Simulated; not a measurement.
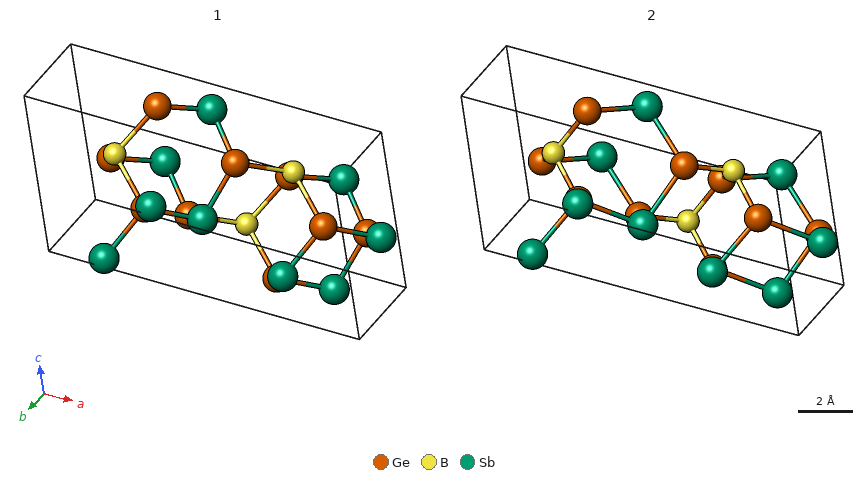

Two geometries of a crystal of Ge3BSb3 (built on the In3AsSe3-8 type type), drawn at one scale. One is the start of a relaxation, the other its converged end. A ball-and-stick model of the conventional cell (2 times the calculation's cell), seen from a free direction. Lengths and directions refer to the drawn axes.

Level of theory: DFT, PBEsol, plane waves, PAW. Settings: plane-wave cutoff 420 eV; k-point mesh 6 × 6 × 4; occupations fermi dirac; smearing width 0.03 eV; no spin polarisation; cell and atoms relaxed; force threshold 0.01 eV/Å; at most 120 steps.

**Which geometry has the lower energy?**

Structure 2 is the relaxed one. After 12 accepted moves (13 points after the start) the energy has fallen by 507 meV per atom. The largest force component goes from 4.1 to 0.0046 eV/Å. The pressure goes from 8.50 to 0.00 GPa. At 1 point the geometry stayed and the basis and grid were re-selected for the new cell (energy shift of 0.2 meV per atom at most each time). A Ge atom moves most relative to the cell: 0.51 Å along +a. Largest moves by element: Ge 0.51 Å, Sb 0.33 Å, B 0.12 Å. Cell: a 12.965 → 13.127 Å (+1.3 %), b 3.859 → 3.737 Å (−3.1 %), c 6.766 → 6.696 Å (−1.0 %), β 98.8° → 97.6°. Volume −2.7 %. Near-neighbour distances that change, for instance: B–Ge 2.450 → 2.085 Å, Ge–Sb 2.333 → 2.680 Å, B–Ge 2.416 → 2.088 Å, B–Ge 2.428 → 2.126 Å. Among the angles between lasting bonds that change: B–Ge–B 105.3° → 123.0°, Ge–B–Ge 105.3° → 123.0°, Ge–Sb–Ge 102.9° → 87.9°. The space group stays Cm (No. 8). The run took 3.8 min on 4 threads of AMD EPYC (Zen 3), on a shared host, peak memory 0.76 GiB.
